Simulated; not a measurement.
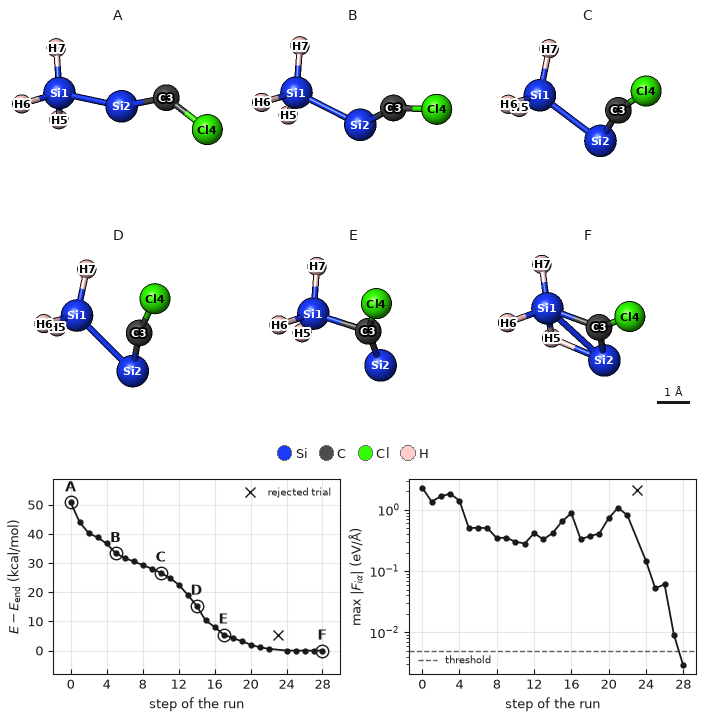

Frames of a relaxation of CH3ClSi2, marked on the history of the run. A ball-and-stick model, seen at a tilt.

The calculation used an electronic-structure code, RKS PBE0-D4/def2-TZVP. (force threshold 0.005 eV/Å; at most 200 steps)

Question: Describe the path.

Answer: After 27 accepted moves (28 points after the start) the energy has fallen by 50.8 kcal/mol. Largest force component: 2.3 eV/Å at the start, 0.0029 eV/Å at the end. The line search rejected the trial step at point 23 of the run. Cl4 moves most after the best rigid fit: 1.81 Å. Largest moves by element: Cl 1.81 Å, Si 1.75 Å, C 1.50 Å, H 0.92 Å. Among the contacts that change: Si1–Cl4 5.432 → 3.208 Å, Si1–C3 3.939 → 1.797 Å, Si2–H5 3.075 → 1.838 Å, Si1–Si2 2.279 → 2.564 Å. New bonds form, among them: Si1–C3 (3.94 → 1.80 Å). Bond angles that change, for instance: Si1–Si2–C3 159.9° → 44.5°, Si2–Si1–H5 108.1° → 45.4°, Si2–Si1–H7 111.3° → 123.1°. The run took 2.2 min on 2 threads of Arm Neoverse V2, on a shared host. From step 0 to 5: Si2 moves most (0.71 Å), energy −17.4 kcal/mol. From step 5 to 10: Cl4 moves most (0.96 Å), energy −6.69 kcal/mol. From step 10 to 14: Cl4 moves most (0.77 Å), energy −11.4 kcal/mol. From step 14 to 17: H5 moves most (0.39 Å), energy −9.88 kcal/mol. From step 17 to 28: Cl4 moves most (0.62 Å), energy −5.51 kcal/mol.
